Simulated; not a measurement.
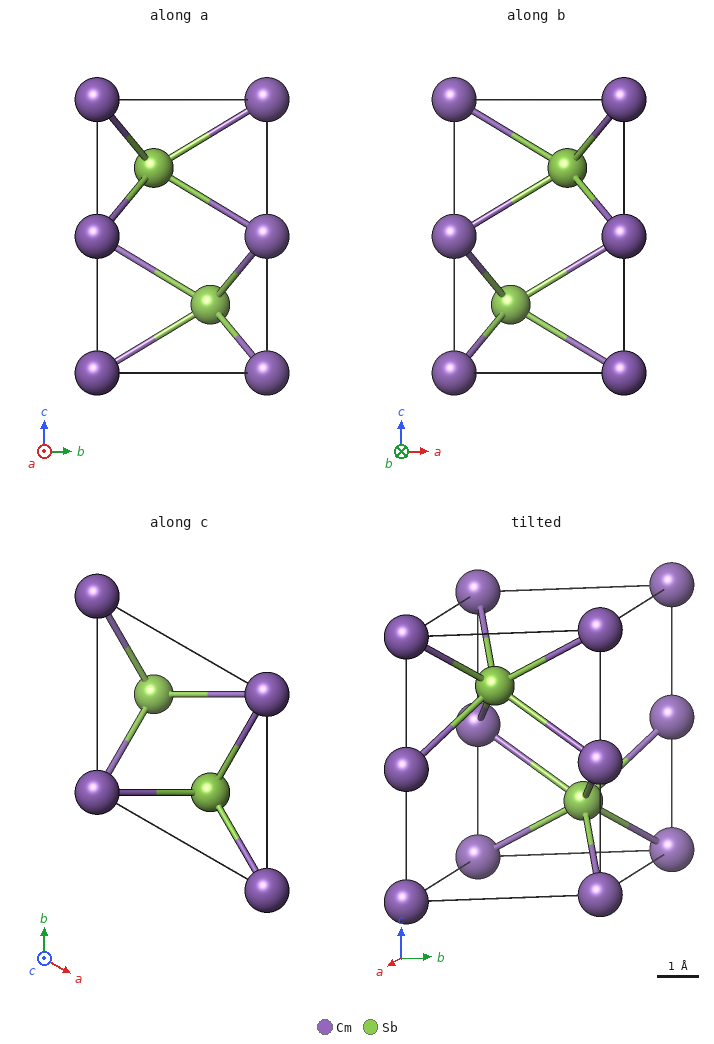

Crystal structure, ball-and-stick style, seen along the a axis, along the b axis, along the c axis and slightly off an axis. Lines trace the edges of the conventional unit cell.

Lattice parameters: a = 4.880 Å, b = 4.880 Å, c = 6.801 Å, α = 90.00°, β = 90.00°, γ = 120.00°.

Put the structure into a table of Wyckoff sites.

Space group P6_3/mmc (No. 194).
| atom | site | x | y | z |
| --- | --- | --- | --- | --- |
| Cm | 2a | 0.0000 | 0.0000 | 0.0000 |
| Sb | 2c | 0.3333 | 0.6667 | 0.2500 |

The structure comes from a structure type filled with these elements by a generator (whether the compound takes this form wasn't checked). Earlier steps of the study may have refined or changed the cell and positions. It was run through an electronic-structure code as a DFT input.

At this level of theory the cell isn't at rest (stretched, at -5 GPa), so its distances can differ from those at equilibrium, the more so the softer the solid.

Timing: the PBEsol single point behind this (4 atoms in its input) took 10 s on 4 threads (processor not recorded). The program was a development build.
